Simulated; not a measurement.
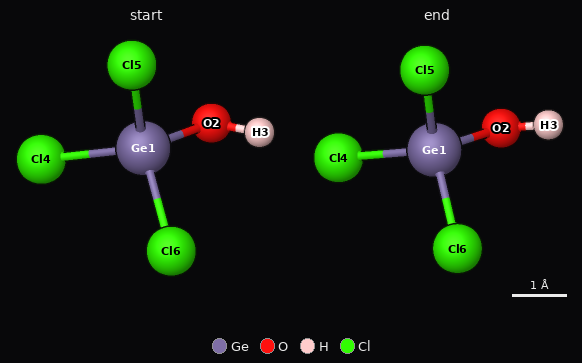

The structure of GeHOCl$_{3}$ before (left) and after (right) a relaxation, at one scale.

Style: ball-and-stick. Shown at a tilt.

The run prepares the start of a later molecular dynamics calculation, from a guessed geometry.

Theory: RHF/def2-SVP.

Input file:
```yaml
crystal:
  periodic: [false, false, false]
  atoms:
    - { symbol: Ge, position_ang: [0.0, 0.0, 0.0] }
    - { symbol: O, position_ang: [0.0, 0.0, 1.77] }
    - { symbol: H, position_ang: [-0.9095, -0.2814, 2.1071] }
    - { symbol: Cl, position_ang: [2.0935, 0.0, -0.7393] }
    - { symbol: Cl, position_ang: [-1.0456, 1.8115, -0.7393] }
    - { symbol: Cl, position_ang: [-1.0456, -1.8115, -0.7393] }
basis:
  gaussian: { orbitals: def2-SVP }
hamiltonian:
  xc: hf
relax:
  f_tol: 0.02
  max_steps: 40
```

Launched with:
```bash
dft run input.yaml --threads 2 --pin off --max-ram 3072MiB --backend cpu --events-out ev --progress --plain --runs-dir out
```

### Describe what moved and what it gained.

Over 5 geometry steps the energy falls by 38.5 kJ/mol. The largest force component goes from 2.8 to 0.016 eV/Å. The largest move after the best rigid fit is that of H3, 0.16 Å. Largest moves by element: H 0.16 Å, Cl 0.12 Å, O 0.10 Å, Ge 0.04 Å. Near-neighbour distances that change, for instance: Ge1–Cl4 2.220 → 2.117 Å, Ge1–Cl5 2.218 → 2.130 Å, O2–H3 1.010 → 0.947 Å, Ge1–O2 1.770 → 1.727 Å. Among the angles between lasting bonds that change: Ge1–O2–H3 109.5° → 118.4°, O2–Ge1–Cl4 109.5° → 107.2°. Cost: 12 s on 2 threads of Arm Neoverse V2 (shared host), peak memory 0.24 GiB.

Limits of the set-up: Hartree-Fock leaves out electron correlation.
